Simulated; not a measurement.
# YMg3: one candidate structure

Aim: relax YMg3 from this start, Cu3Au (L1_2) type (Pm-3m, No. 221), and see where it ends.

Method: DFT PBE, scalar-relativistic, plane waves, PAW.

## Step 1: The starting structure

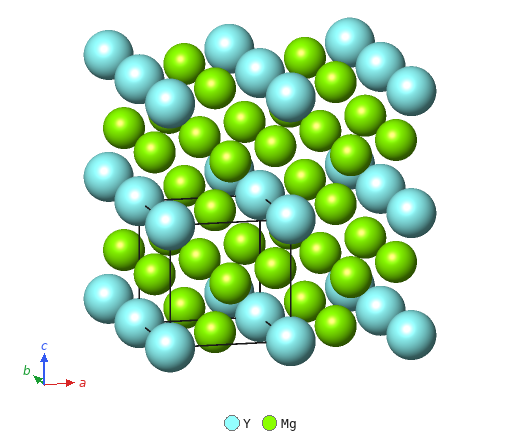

The starting structure, seen slightly off an axis (yttrium teal, magnesium green). 2×2×2 cells are drawn. Atoms on the faces are drawn again on the opposite ones.

As a file:

```
Y Mg
1.0
     4.58245    0.00000    0.00000
     0.00000    4.58245    0.00000
     0.00000    0.00000    4.58245
Y Mg
1 3
Direct
  0.00000 0.00000 0.00000
  0.00000 0.50000 0.50000
  0.50000 0.00000 0.50000
  0.50000 0.50000 0.00000
```

## Step 2: A first look at the start

input.yaml reads:

```yaml
crystal:
  lattice:
    - [4.5824526923, 0.0, 0.0]
    - [0.0, 4.5824526923, 0.0]
    - [0.0, 0.0, 4.5824526923]
  atoms:
    - { symbol: "Y", position: [0.0, 0.0, 0.0] }
    - { symbol: Mg, position: [0.0, 0.5, 0.5] }
    - { symbol: Mg, position: [0.5, 0.0, 0.5] }
    - { symbol: Mg, position: [0.5, 0.5, 0.0] }
basis:
  ecutwfc: 420
kpoints:
  mp_grid: { grid: [4, 4, 4] }
hamiltonian:
  xc: pbe
scf:
  occupations: { method: gaussian, width: 0.1 }
  lower_state_search: "off"
output:
  forces: true
  stress: true
  eigenvalues: true
```

Command:

```
dft run input.yaml --threads 1 --pin off --max-ram 2560MiB --backend cpu --events-out ev --progress --plain --runs-dir out
```

Log, shortened:

```text
Warning: RAYON_NUM_THREADS=1 ignored (pool sized by the plan → 1); use --threads N
[...]
Pseudopotentials: kind: paw
Pseudopotential: Y, paw, valence charge 11, recommended cutoff 420 eV (normal), Y.paw
Pseudopotential: Mg, paw, valence charge 10, recommended cutoff 420 eV (normal), Mg.paw
Functional definition: PBE
[...]
Crystal: 4 atoms, lattice volume = 96.226 Å³
Basis set: ecut = 420 eV, 1863 PW (Γ), exchange–correlation on 64×64×64 points (8 copies of the dense FFT grid, shifted against one another)
Bands: 25, of which v1, the nominal top of the filled ones, is band 21 counted from 1 (20 counted from 0)
Symmetry: 48 space group operations
Space group: Pm-3m (ITA 221), of the structure as read, at distance tolerance 4.6e-5 Å
k-points: 10 of 64
[...]
SCF iter   1: F=—  HF=-9620.311959 eV  |F-HF|=—  |Δ(HF+E_count)|=         —  Δρ=2.28e-3  dr2=7.59e-3  ethr=1.77e-3  ⟨swp⟩=5.7  Hψ=1103  notcnv=0
[...]
SCF iter   6: F=-9620.310171 eV  HF=-9620.310171 eV  |F-HF|=1.08e-9  |Δ(HF+E_count)|=   1.15e-8  Δρ=3.10e-6  dr2=8.92e-9  ethr=2.44e-10  ⟨swp⟩=5.5  Hψ=895  notcnv=0
[...]
SCF converged after 6 iterations
Free energy (F): -9620.310171 eV
[...]
E sigma→0 (E₀):  -9620.303703 eV
Entropy (-TS):   -0.012937 eV (-3.234 meV/atom)
Fermi energy:    7.192513 eV
[...]
--- Forces (eV/Å), atoms counted from 1 ---
  atom   1  Y      0.00000000    -0.00000000    -0.00000000
  atom   2  Mg     0.00000000     0.00000000     0.00000000
  atom   3  Mg     0.00000000    -0.00000000     0.00000000
  atom   4  Mg     0.00000000    -0.00000000    -0.00000000
[...]
--- Stress (GPa, compression-positive) ---
        2.565061      -0.000000       0.000000
        0.000000       2.565061       0.000000
        0.000000       0.000000       2.565061
  P = ⅓ Tr σ = 2.5651 GPa (25.651 kbar)
--- Band table (eV; the first three rows and the last of 10) ---
  k-point 0: bands = ["-68.3533", "-68.3510", "-68.3510", "-35.3944", "-35.1279", "-35.1279", "-35.1279", "-35.0964", "-35.0964", "-35.0964", "-35.0962", "-35.0962", "-35.0962", "-15.4153", "-15.4153", "-15.4153", "0.8777", "6.2049", "6.2049", "7.7107", "7.7107", "7.7107", "9.0363", [...]
[...]
```

Run time: 0.73 s. Hardware: 1 thread of Intel Xeon 6975P-C (Granite Rapids), shared host; peak memory 0.36 GiB.

Read-out: pressure 2.6 GPa, largest force 0.00 eV/Å, gap on this mesh none (metal). The gap decides the next run's mesh: 10×10×10 points.

## Step 3: The relaxation

input.yaml: that of step 2 with these lines changed.

```diff
@@ -13,3 +13,3 @@
 kpoints:
-  mp_grid: { grid: [4, 4, 4] }
+  mp_grid: { grid: [10, 10, 10] }
 hamiltonian:
@@ -18,3 +18,2 @@
   occupations: { method: gaussian, width: 0.1 }
-  lower_state_search: "off"
 output:
@@ -23 +22,6 @@
   eigenvalues: true
+relax:
+  adjacent_minimum: "off"
+  f_tol: 0.01
+  max_steps: 80
+  cell: { stress_tol: 0.05 }
```

Command:

```
dft run input.yaml --threads 1 --pin off --max-ram 2560MiB --backend cpu --events-out ev --progress --plain --runs-dir out
```

Log:

```text
Warning: RAYON_NUM_THREADS=1 ignored (pool sized by the plan → 1); use --threads N
Engine: dft, x86_64-unknown-linux-gnu
[... 4 set-up lines as earlier in the session ...]
  parameter kappa = 0.804
  parameter beta = 0.06672455060314922
  exchange = pbe_x(kappa = kappa, mu = beta*pi^2/3)
  correlation = pbe_c(beta = beta)
Crystal: 4 atoms, lattice volume = 96.226 Å³
Basis set: ecut = 420 eV, 1863 PW (Γ), exchange–correlation on 64×64×64 points (8 copies of the dense FFT grid, shifted against one another)
Bands: 25, of which v1, the nominal top of the filled ones, is band 21 counted from 1 (20 counted from 0)
[... 2 set-up lines as earlier in the session ...]
k-points: 56 of 1000
Non-local potential: Y, projectors of the file, l = 0: 3, l = 1: 2, l = 2: 2, l = 3: 1
Non-local potential: Mg, projectors of the file, l = 0: 3, l = 1: 2, l = 2: 1
PAW form: soft (Blöchl's): semilocal exchange-correlation on the pseudo side does not see the compensation charge
PAW one-centre angular grid: Y, 590 points (default); XC on 64 Gauss nodes
PAW one-centre angular grid: Mg, 110 points (default); XC on 64 Gauss nodes
Initial density: superposition of atomic densities (neutral atoms: chi_scale 0, normalization atom), corrected by the library's trained network
Initial wavefunctions: pseudopotential atomic-orbital guess
Functional: x = pbe(κ = 0.804, μ = 0.2195149727645171), c = pbe(β = 0.06672455060314922)
SCF iter   1: F=—  HF=-9620.351346 eV  |F-HF|=—  |Δ(HF+E_count)|=         —  Δρ=2.99e-3  dr2=2.98e-2  ethr=1.77e-3  ⟨swp⟩=5.7  Hψ=6130  notcnv=0
preconditioner: auto → Kerker (q_TF=auto, 2.367 Å⁻¹)  [metal: Δε(μ)=0.025 eV  Ē_g=3.947 eV  σ=0.100 eV  W_gap=0.14  n_scr=18 (ndim 8)  ℏωp=11.4 eV  f_vac=0.000  D(μ)=3.29/eV (n_scr^D=26)]
SCF iter   2: F=—  HF=-9620.346215 eV  |F-HF|=—  |Δ(HF+E_count)|=   5.13e-3  Δρ=1.85e-3  dr2=1.13e-2  ethr=7.26e-5  ⟨swp⟩=1.2  Hψ=1886  notcnv=0
SCF iter   3: F=—  HF=-9620.343505 eV  |F-HF|=—  |Δ(HF+E_count)|=   2.71e-3  Δρ=3.39e-4  dr2=1.88e-4  ethr=2.76e-5  ⟨swp⟩=2.0  Hψ=1649  notcnv=0
SCF iter   4: F=—  HF=-9620.343475 eV  |F-HF|=—  |Δ(HF+E_count)|=   3.02e-5  Δρ=1.13e-4  dr2=1.34e-5  ethr=4.59e-7  ⟨swp⟩=2.8  Hψ=2418  notcnv=0
SCF iter   5: F=—  HF=-9620.343484 eV  |F-HF|=—  |Δ(HF+E_count)|=   9.02e-6  Δρ=3.62e-5  dr2=1.64e-6  ethr=3.26e-8  ⟨swp⟩=2.0  Hψ=2362  notcnv=0
SCF iter   6: F=-9620.343484 eV  HF=-9620.343484 eV  |F-HF|=8.61e-9  |Δ(HF+E_count)|=   1.20e-7  Δρ=7.35e-6  dr2=6.57e-8  ethr=2.44e-10  ⟨swp⟩=4.1  Hψ=5426  notcnv=0
SCF 1 converged in 6 iterations: F = -9620.343484 eV  dr2 = 6.57e-8
relax step   1: F+E_penalty+E_count = -9620.34348405 eV  Δ(F+E_penalty+E_count) = +0.000e0 eV  max|allowed force component| = 4.669e-29 eV/Å  Δτ_max = 0.0000 Å  P = +2.530 GPa  Ω = 96.226 Å³  (6 SCF iters, dr2 threshold 1.00e-7 eV, accepted)
Crystal: 4 atoms, lattice volume = 102.353 Å³
Basis set: ecut = 420 eV, 2007 PW (Γ), exchange–correlation on 64×64×64 points (8 copies of the dense FFT grid, shifted against one another)
Initial density: handed on by an earlier stage of this run
Initial wavefunctions: those handed on with the density
iter 1 solved again at ethr=2.19e-5 eV; its pass at ethr=3.10e-3 eV (dr2=9.00e-3 eV) is discarded
SCF iter   1: F=—  HF=-9620.388285 eV  |F-HF|=—  |Δ(HF+E_count)|=         —  Δρ=1.50e-3  dr2=9.03e-3  ethr=2.19e-5  ⟨swp⟩=2.0  Hψ=6986  notcnv=0
preconditioner: auto → Kerker (q_TF=auto, 2.342 Å⁻¹)  [metal: Δε(μ)=0.027 eV  Ē_g=3.778 eV  σ=0.100 eV  W_gap=0.15  n_scr=26 (ndim 8)  ℏωp=11.0 eV  f_vac=0.000  D(μ)=3.46/eV (n_scr^D=26)]
SCF iter   2: F=—  HF=-9620.386551 eV  |F-HF|=—  |Δ(HF+E_count)|=   1.73e-3  Δρ=9.72e-4  dr2=3.80e-3  ethr=2.19e-5  ⟨swp⟩=1.3  Hψ=1427  notcnv=0
SCF iter   3: F=—  HF=-9620.385379 eV  |F-HF|=—  |Δ(HF+E_count)|=   1.17e-3  Δρ=1.69e-4  dr2=5.26e-5  ethr=9.26e-6  ⟨swp⟩=2.0  Hψ=1661  notcnv=0
SCF iter   4: F=—  HF=-9620.385517 eV  |F-HF|=—  |Δ(HF+E_count)|=   1.38e-4  Δρ=3.62e-5  dr2=2.30e-6  ethr=1.28e-7  ⟨swp⟩=2.0  Hψ=1827  notcnv=0
SCF iter   5: F=-9620.385517 eV  HF=-9620.385517 eV  |F-HF|=1.43e-8  |Δ(HF+E_count)|=   3.55e-7  Δρ=7.84e-6  dr2=8.12e-8  ethr=9.76e-10  ⟨swp⟩=6.8  Hψ=5578  notcnv=0
SCF 2 converged in 5 iterations: F = -9620.385517 eV  dr2 = 8.12e-8
relax step   2: F+E_penalty+E_count = -9620.38551670 eV  Δ(F+E_penalty+E_count) = -4.203e-2 eV  max|allowed force component| = 3.042e-29 eV/Å  Δτ_max = 0.0000 Å  P = -0.194 GPa  Ω = 102.353 Å³  energy of the carried Pulay correction = -1.237e-4 eV  (5 SCF iters, dr2 threshold 4.00e-7 eV, accepted)
Crystal: 4 atoms, lattice volume = 101.892 Å³
Basis set: ecut = 420 eV, 1935 PW (Γ), exchange–correlation on 64×64×64 points (8 copies of the dense FFT grid, shifted against one another)
iter 1 solved again at ethr=1.03e-7 eV; its pass at ethr=3.10e-3 eV (dr2=4.24e-5 eV) is discarded
SCF iter   1: F=—  HF=-9620.385700 eV  |F-HF|=—  |Δ(HF+E_count)|=         —  Δρ=1.08e-4  dr2=4.54e-5  ethr=1.03e-7  ⟨swp⟩=2.0  Hψ=6735  notcnv=0
preconditioner: auto → Kerker (q_TF=auto, 2.344 Å⁻¹)  [metal: Δε(μ)=0.035 eV  Ē_g=3.767 eV  σ=0.100 eV  W_gap=0.20  n_scr=26 (ndim 8)  ℏωp=11.0 eV  f_vac=0.000  D(μ)=3.48/eV (n_scr^D=26)]
SCF iter   2: F=—  HF=-9620.385833 eV  |F-HF|=—  |Δ(HF+E_count)|=   1.33e-4  Δρ=6.88e-5  dr2=1.84e-5  ethr=1.03e-7  ⟨swp⟩=1.6  Hψ=1465  notcnv=0
SCF iter   3: F=—  HF=-9620.385827 eV  |F-HF|=—  |Δ(HF+E_count)|=   5.73e-6  Δρ=1.14e-5  dr2=2.80e-7  ethr=4.49e-8  ⟨swp⟩=2.0  Hψ=1662  notcnv=0
SCF iter   4: F=-9620.385827 eV  HF=-9620.385827 eV  |F-HF|=6.54e-9  |Δ(HF+E_count)|=   8.53e-8  Δρ=3.51e-6  dr2=1.21e-8  ethr=2.29e-10  ⟨swp⟩=5.4  Hψ=5005  notcnv=0
SCF 3 converged in 4 iterations: F = -9620.385827 eV  dr2 = 1.21e-8
relax step   3: F+E_penalty+E_count = -9620.38582677 eV  Δ(F+E_penalty+E_count) = -3.101e-4 eV  max|allowed force component| = 2.894e-29 eV/Å  Δτ_max = 0.0000 Å  P = -0.015 GPa  Ω = 101.892 Å³  energy of the carried Pulay correction = -1.146e-4 eV  (4 SCF iters, dr2 threshold 9.37e-8 eV, accepted)
Initial wavefunctions: pseudopotential atomic-orbital guess (no wavefunctions were taken with the density)
iter 1 solved again at ethr=9.26e-10 eV; its pass at ethr=3.10e-3 eV (dr2=3.80e-7 eV) is discarded
SCF iter   1: F=—  HF=-9620.385771 eV  |F-HF|=—  |Δ(HF+E_count)|=         —  Δρ=6.38e-5  dr2=1.12e-7  ethr=9.26e-10  ⟨swp⟩=4.5  Hψ=10908  notcnv=0
preconditioner: auto → Kerker (q_TF=auto, 2.344 Å⁻¹)  [metal: Δε(μ)=0.035 eV  Ē_g=3.768 eV  σ=0.100 eV  W_gap=0.19  n_scr=26 (ndim 8)  ℏωp=11.0 eV  f_vac=0.000  D(μ)=3.48/eV (n_scr^D=26)]
SCF iter   2: F=—  HF=-9620.385926 eV  |F-HF|=—  |Δ(HF+E_count)|=   1.55e-4  Δρ=3.23e-5  dr2=3.09e-8  ethr=2.73e-10  ⟨swp⟩=2.0  Hψ=2558  notcnv=0
SCF iter   3: F=—  HF=-9620.385931 eV  |F-HF|=—  |Δ(HF+E_count)|=   4.23e-6  Δρ=1.33e-6  dr2=1.45e-9  ethr=7.55e-11  ⟨swp⟩=3.0  Hψ=2634  notcnv=0
SCF iter   4: F=—  HF=-9620.385931 eV  |F-HF|=—  |Δ(HF+E_count)|=   1.52e-9  Δρ=5.58e-7  dr2=4.99e-10  ethr=3.54e-12  ⟨swp⟩=2.3  Hψ=2318  notcnv=0
SCF iter   5: F=-9620.385931 eV  HF=-9620.385931 eV  |F-HF|=1.82e-12  |Δ(HF+E_count)|=  1.71e-10  Δρ=1.71e-7  dr2=1.66e-11  ethr=1.00e-12  ⟨swp⟩=3.0  Hψ=5295  notcnv=0
SCF 4 converged in 5 iterations: F = -9620.385931 eV  dr2 = 1.66e-11
relax step   4: F+E_penalty+E_count = -9620.38593051 eV  Δ(F+E_penalty+E_count) = -1.037e-4 eV  max|allowed force component| = 1.389e-29 eV/Å  Δτ_max = 0.0000 Å  P = -0.015 GPa  Ω = 101.892 Å³  stress off target by 1.52e-2 GPa  SCF on the basis re-selected at this cell (its energy is not comparable with the rows above)  (5 SCF iters)
basis re-selected at this cell: Δ(F+E_penalty+E_count) = -1.037e-4 eV, ΔP = -0.000 GPa vs the last step (what re-selecting the basis moved, of the pressure what is left beyond the Pulay correction that the steps carried, after the strain that the cell walked since its last selection, with what the two solves' SCF thresholds leave and, on support functions, any second-order correction that the steps lacked; it is no measure of the basis error at this ecutwfc). This SCF's stress stands 1.52e-2 GPa from its target on what of the cell is left free (relax.cell.stress_tol is 5.00e-2 GPa) and its largest allowed force component is 1.39e-29 eV/Å (relax.f_tol is 1.00e-2 eV/Å): within both
SCF converged after 5 iterations
Free energy (F): -9620.385931 eV
Harris-Foulkes:  -9620.385931 eV  (|F-HF|=1.82e-12)
Internal energy: -9620.368540 eV  (E = F + TS)
E sigma→0 (E₀):  -9620.377235 eV
Entropy (-TS):   -0.017390 eV (-4.348 meV/atom)
Fermi energy:    6.584461 eV
--- Per-component energies (eV) ---
  E_band       = -1184.840061
  E_kinetic    = 528.917010
  E_local      = -5500.748206  (includes V_loc(G=0)·N_el)
  E_nonlocal   = 337.089206
  E_hartree    = 1948.008451
  E_xc         = -258.178640
  E_vxc        = -308.503537  (∫ρ·V_xc dr)
  E_paw        = -3702.719082  (= ΣΔE_a)
  E_vpaw       = -137.611446  (= ΣTr[D̂ρ^β])
  E_aug_tail   = -0.000003  (compensation charges beyond the density's cutoff)
  E_ewald      = -2972.737276
  E_smearing   = -0.017390  (= −TS)
  E_closure    = -0.000000  (closes the sum)
  Σ components = -9620.385931   (vs F -9620.385931, Δ=0.00e0)
--- Forces (eV/Å), atoms counted from 1 ---
  atom   1  Y     -0.00000000     0.00000000    -0.00000000
  atom   2  Mg     0.00000000     0.00000000    -0.00000000
  atom   3  Mg     0.00000000     0.00000000     0.00000000
  atom   4  Mg     0.00000000     0.00000000     0.00000000
  max |Σ_I F_I| component: 2.86e-29 eV/Å
--- Stress (GPa, compression-positive) ---
       -0.015232       0.000000       0.000000
        0.000000      -0.015232       0.000000
        0.000000       0.000000      -0.015232
  P = ⅓ Tr σ = -0.0152 GPa (-0.152 kbar)
--- Band table (eV; the first three rows and the last of 56) ---
  k-point 0: bands = ["-68.9427", "-68.9410", "-68.9410", "-36.1789", "-35.7109", "-35.7109", "-35.7109", "-35.6891", "-35.6891", "-35.6891", "-35.6885", "-35.6885", "-35.6885", "-16.1762", "-16.1762", "-16.1762", "0.5505", "5.7089", "5.7089", "7.1492", "7.1492", "7.1492", "8.4061", "8.4061", "8.4061"]
  k-point 1: bands = ["-68.9426", "-68.9410", "-68.9410", "-36.1790", "-35.7108", "-35.7108", "-35.7106", "-35.6892", "-35.6892", "-35.6891", "-35.6886", "-35.6886", "-35.6886", "-16.1784", "-16.1760", "-16.1760", "0.6270", "5.4265", "5.7535", "7.0806", "7.0806", "7.1355", "8.4267", "8.4773", "8.4773"]
  k-point 2: bands = ["-68.9425", "-68.9411", "-68.9410", "-36.1792", "-35.7104", "-35.7104", "-35.7100", "-35.6894", "-35.6894", "-35.6892", "-35.6889", "-35.6887", "-35.6887", "-16.1841", "-16.1757", "-16.1757", "0.8541", "4.7288", "5.8794", "6.9241", "6.9241", "7.3350", "8.4823", "8.6546", "8.6546"]
  k-point 55: bands = ["-68.9415", "-68.9415", "-68.9415", "-36.1773", "-35.7204", "-35.7022", "-35.7022", "-35.6964", "-35.6964", "-35.6964", "-35.6841", "-35.6841", "-35.6841", "-16.1932", "-16.1932", "-16.1932", "4.5509", "4.5509", "4.5509", "5.2543", "6.0065", "6.0065", "6.0065", "7.8609", "9.5509"]
--- Relaxed structure (3 steps of the walk, 3 accepted, 1 SCFs on fresh bases) ---
  F+E_penalty+E_count = -9620.38593051 eV   max|allowed force component| = 1.389e-29 eV/Å   (the final SCF, on the basis selected at the relaxed cell)
  cell:  # Å, volume = 101.8922 Å³
    - [4.670681705942551, 2.0061770254033716e-36, 6.419766481290786e-35]
    - [-2.86883314632682e-34, 4.670681705942551, 0.0]
    - [6.419766481290786e-35, 0.0, 4.670681705942551]
  atoms:
    - { symbol: Y, position: [-2.565207838269188e-39, -1.603254763788396e-40, 1.6032549827833587e-40] }
    - { symbol: Mg, position: [5.1304157016211076e-39, 0.5, 0.5] }
    - { symbol: Mg, position: [0.5, -1.6032545726656012e-40, 0.5] }
    - { symbol: Mg, position: [0.5, 0.5, 1.6032548075874201e-40] }
```

Run time: 12 s. Hardware: 1 thread of Intel Xeon 6975P-C (Granite Rapids), shared host; peak memory 0.46 GiB.

The steps of the relaxation:

```
step  E - E(step 1) (eV/cell)  largest force component (eV/Å)  pressure (GPa)  volume (Å³)
   1                   0.0000                          0.0000            2.53        96.23
   2                  -0.0420                          0.0000           -0.19       102.35
   3                  -0.0423                          0.0000           -0.01       101.89
   4                  -0.0424                          0.0000           -0.02       101.89
```

Step 1 is the start. Step 4 repeats the geometry before it on a plane-wave basis chosen anew for that cell, so its energy need not be comparable with the rows above.

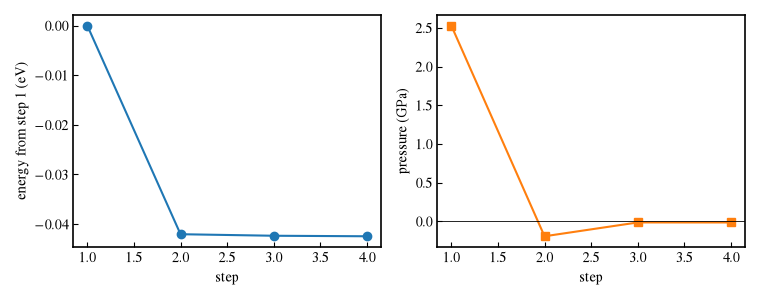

Energy and pressure along the relaxation.

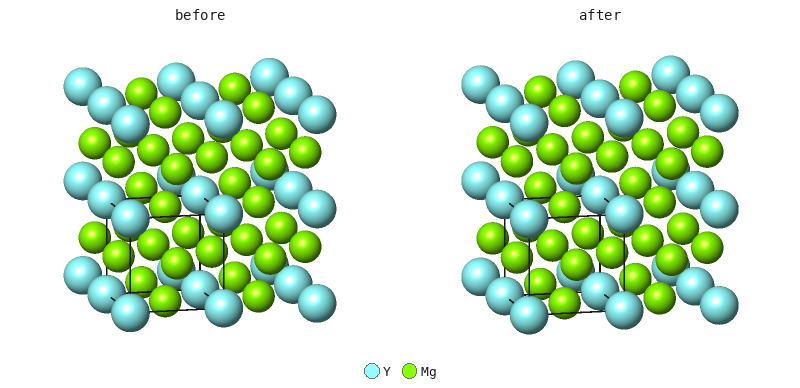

Before and after, at one scale.

|  | before | after | change |
| --- | --- | --- | --- |
| a (Å) | 4.582 | 4.671 | +1.9 % |
| b (Å) | 4.582 | 4.671 | +1.9 % |
| c (Å) | 4.582 | 4.671 | +1.9 % |
| volume (Å³/atom) | 24.06 | 25.47 | +5.9 % |
| shortest distance (Å) | 3.240 | 3.303 | +1.9 % |
| space group (0.01 Å) | Pm-3m | Pm-3m | same |

The run keeps the 48 symmetry operations of the start, so it could not have lowered the symmetry.

## Step 4: A run with other settings

input.yaml reads:

```yaml
crystal:
  lattice:
    - [4.6706817059, 0.0, 0.0]
    - [0.0, 4.6706817059, 0.0]
    - [0.0, 0.0, 4.6706817059]
  atoms:
    - { symbol: "Y", position: [0.0, 0.0, 0.0] }
    - { symbol: Mg, position: [0.0, 0.5, 0.5] }
    - { symbol: Mg, position: [0.5, 0.0, 0.5] }
    - { symbol: Mg, position: [0.5, 0.5, 0.0] }
basis:
  ecutwfc: 420
kpoints:
  mp_grid: { grid: [10, 10, 10] }
hamiltonian:
  xc: pbe
scf:
  occupations: { method: gaussian, width: 0.1 }
  max_iter: 75
output:
  forces: true
  eigenvalues: true
  stress: true
magnetization:
  spin_polarized: true
  initial_magnetization: 40
```

Command:

```
dft run input.yaml --threads 1 --pin off --max-ram 2560MiB --backend cpu --events-out ev --progress --plain --runs-dir out
```

Log, shortened:

```text
Warning: where an SCF of this run starts from atoms to list the orders of its open shells, Y (site 0, from 0) starts with 1.00 μB on its 4d shell, in the place of the 10.00 μB that the deck gives it: its open shells can hold no more by Hund's first rule. To start from spheres of the given [...]
Warning: RAYON_NUM_THREADS=1 ignored (pool sized by the plan → 1); use --threads N
[...]
[... 4 set-up lines as earlier in the session ...]
[...]
Crystal: 4 atoms, lattice volume = 101.892 Å³
Basis set: ecut = 420 eV, 1935 PW (Γ), exchange–correlation on 64×64×64 points (8 copies of the dense FFT grid, shifted against one another)
Bands: 49, of which v1, the nominal top of the filled ones, is band 21 counted from 1 (20 counted from 0)
[... 1 set-up line as earlier in the session ...]
Space group: Pm-3m (ITA 221), of the structure as read, at distance tolerance 4.7e-5 Å
Magnetic group: BNS 221.92 (UNI 1594), of the structure as read, at distance tolerance 4.7e-5 Å
k-points: 56 of 1000
[...]
WARN: the starting moments were not kept: the SCF closed with an absolute magnetisation of 1.8e-6 μB, where they sum to 40 μB in size (4 sites). That is at most 0.1 of that sum. Measured as dr2_m measures the in/out step, that magnetisation stands 1.7e-13 eV from none, at or under the [...]
SCF converged after 15 iterations
Magnetization: 0.0000 μB (20.5000 up, 20.5000 down)
Absolute magnetization: 0.0000 μB (∫|ρ↑−ρ↓|, with the PAW one-centre terms)
Spin contamination: 0.0000 ħ² per cell (⟨S²⟩ above its minimum at these occupations)
Per-site moments (μB) at R_I (Å): [(7.692868332930619e-7, 1.3623516666399096), (6.977330097816237e-8, 1.3623516666399096), (6.977330086648669e-8, 1.3623516666399096), (6.977330096882082e-8, 1.3623516666399096)]
Free energy (F): -9620.385931 eV
[...]
E sigma→0 (E₀):  -9620.377235 eV
Entropy (-TS):   -0.017390 eV (-4.348 meV/atom)
Fermi energy:    6.584461 eV
[...]
--- Forces (eV/Å), atoms counted from 1 ---
  atom   1  Y     -0.00000000     0.00000000     0.00000000
  atom   2  Mg     0.00000000    -0.00000000    -0.00000000
  atom   3  Mg    -0.00000000    -0.00000000     0.00000000
  atom   4  Mg    -0.00000000    -0.00000000     0.00000000
[...]
--- Stress (GPa, compression-positive) ---
       -0.015229       0.000000       0.000000
       -0.000000      -0.015229       0.000000
        0.000000       0.000000      -0.015229
  P = ⅓ Tr σ = -0.0152 GPa (-0.152 kbar)
--- Band table (eV; the first three rows and the last of 112) ---
[...]
```

Run time: 19 s. Hardware: 1 thread of Intel Xeon 6975P-C (Granite Rapids), shared host; peak memory 0.64 GiB.

## Step 5: Checking the result

The run converged and reported no error, with warnings (given moment on shells, seeded moment not kept). Its log warns: «where an SCF of this run starts from atoms to list the orders of its open shells, Y (site 0, from 0) starts with 1.00 μB on its 4d shell ...»

The suspect setting: magnetization.spin_polarized is true; magnetization.initial_magnetization is 40. What could go wrong: unrealistic starting moment. The run ends with a total moment of 0.00 μB. No harm here: the energy lies within 1 meV an atom of the sound run's.

The way back: delete magnetization.spin_polarized and magnetization.initial_magnetization (the default then holds).

```
    run     ending  energy change  pressure (GPa)  gap (eV)  force (eV/Å)  cycles  time
 step 3  converged              0             0.0      0.00          0.00       -  12 s
altered  converged   0.0 meV/atom             0.0      0.00          0.00      15  19 s
```

With the changed spin polarisation the energy stays within 0.5 meV/atom: no moment survives, so both runs end on the same non-magnetic state.

(Continued in part 2 of 2.)
